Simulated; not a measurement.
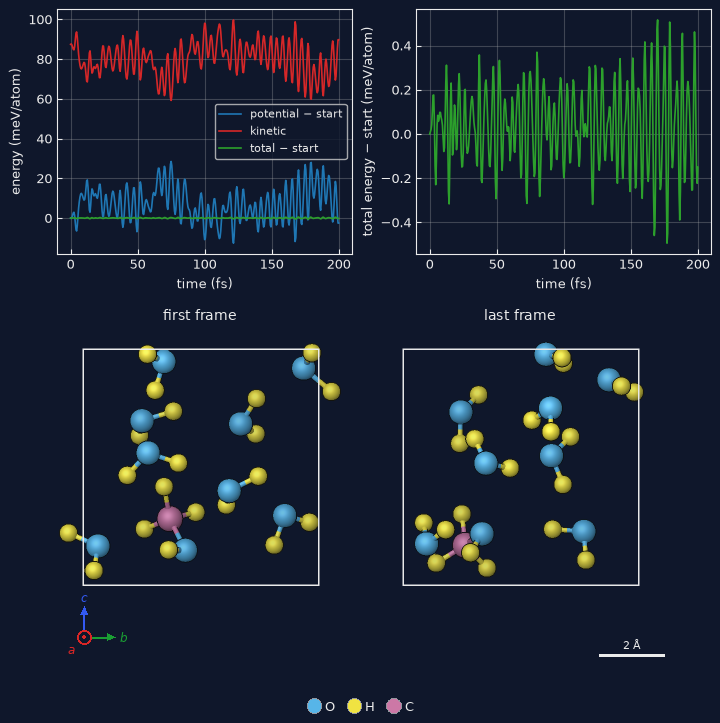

First-principles dynamics of a periodic cell with 8 H2O + 1 CH3OH at 0.733 g/cm³, 200 fs long. It starts from the last geometry of an earlier run, with fresh velocities. Style: ball-and-stick. Shown: the simulation cell, along the a axis.

The calculation used DFT PBE-D3(BJ), scalar-relativistic, plane waves, PAW. Settings: plane-wave cutoff 420 eV; k-point mesh 1 × 1 × 1; Fermi-Dirac smearing 0.02 eV; low-accuracy preset; constant energy (NVE); velocities drawn for 700 K; time step 0.5 fs.

Input
```yaml
accuracy: low
crystal:
  lattice:
    - [7.362533, 0.0, 0.0]
    - [0.0, 7.362533, 0.0]
    - [0.0, 0.0, 7.362533]
  atoms:
    - { symbol: O, position: [0.67878779, 0.33835724, 0.94408292] }
    - { symbol: H, position: [0.65357114, 0.30161327, 0.82268304] }
    - { symbol: H, position: [0.77786578, 0.26890404, 0.97554973] }
    - { symbol: O, position: [0.58896268, 0.27162105, 0.55685439] }
    - { symbol: H, position: [0.5653315, 0.39995807, 0.51408498] }
    - { symbol: H, position: [0.53571172, 0.18342887, 0.46186105] }
    - { symbol: O, position: [0.16037613, 0.93114169, 0.91631793] }
    - { symbol: H, position: [0.27130885, 0.96658203, 0.98143679] }
    - { symbol: H, position: [0.13623954, 1.04891019, 0.8171841] }
    - { symbol: O, position: [0.49032726, 0.61555581, 0.39666001] }
    - { symbol: H, position: [0.36779372, 0.60341963, 0.3363561] }
    - { symbol: H, position: [0.47439161, 0.73894601, 0.4582586] }
    - { symbol: O, position: [1.11386815, -0.14928154, 0.29124762] }
    - { symbol: H, position: [1.05129219, -0.04419681, 0.26276282] }
    - { symbol: H, position: [1.11581121, -0.19331927, 0.16637681] }
    - { symbol: O, position: [0.01668162, 0.66399679, 0.68007268] }
    - { symbol: H, position: [0.07059217, 0.73120904, 0.78732647] }
    - { symbol: H, position: [-0.08659387, 0.72849449, 0.63774366] }
    - { symbol: O, position: [0.45887978, 0.05903332, 0.16219378] }
    - { symbol: H, position: [0.43419782, -0.06561163, 0.21698905] }
    - { symbol: H, position: [0.54017374, 0.04262362, 0.05836747] }
    - { symbol: O, position: [1.09614536, 0.24567478, 0.69343759] }
    - { symbol: H, position: [1.10200405, 0.37894236, 0.73360302] }
    - { symbol: H, position: [0.97401541, 0.23500348, 0.63063554] }
    - { symbol: C, position: [0.12844329, 0.36404087, 0.27772275] }
    - { symbol: O, position: [0.24489406, 0.42963081, 0.14422242] }
    - { symbol: H, position: [0.02867196, 0.47372225, 0.30534801] }
    - { symbol: H, position: [0.35806934, 0.35833938, 0.1460711] }
    - { symbol: H, position: [0.04011588, 0.25631299, 0.23450001] }
    - { symbol: H, position: [0.20320266, 0.33951122, 0.41375678] }
basis:
  ecutwfc: 420.0
kpoints:
  mp_grid: { grid: [1, 1, 1] }
hamiltonian:
  xc: pbe
  dispersion: d3bj
scf:
  occupations: { method: fermi_dirac, width: 0.02 }
  lower_state_search: "off"
md:
  timestep: 0.5
  n_steps: 400
  ensemble: nve
  temperature: 700.0
  initial_velocities: maxwell_boltzmann
  seed: 127722
```

Run as
```bash
dft run input.yaml --threads 1 --pin off --max-ram 3072MiB --backend cpu --events-out ev --progress --plain --runs-dir out
```

> Is this trajectory numerically sound?

The total energy stays between −0.49 and 0.52 meV per atom of its start. A straight-line fit has a slope that amounts to +0.00056 meV per atom over 200 fs (under 0.1 % of the mean kinetic energy), and the ripple about it is 2.2 % of the kinetic energy's fluctuation. With a drift under 2 % and a ripple under 7 %, the integration is accurate. The mean temperature in the second half is 650 K (standard deviation 71 K). The potential energy in the second half lies on average 6.3 meV per atom above the first frame.

Limits of the set-up: the program's low-accuracy preset was used; the periodic images lie only 7.4 Å apart, so the values are limited by the cell's size.

Cost: 13 min on 1 thread of Arm Neoverse V1, on a shared host, peak memory 0.4 GiB.
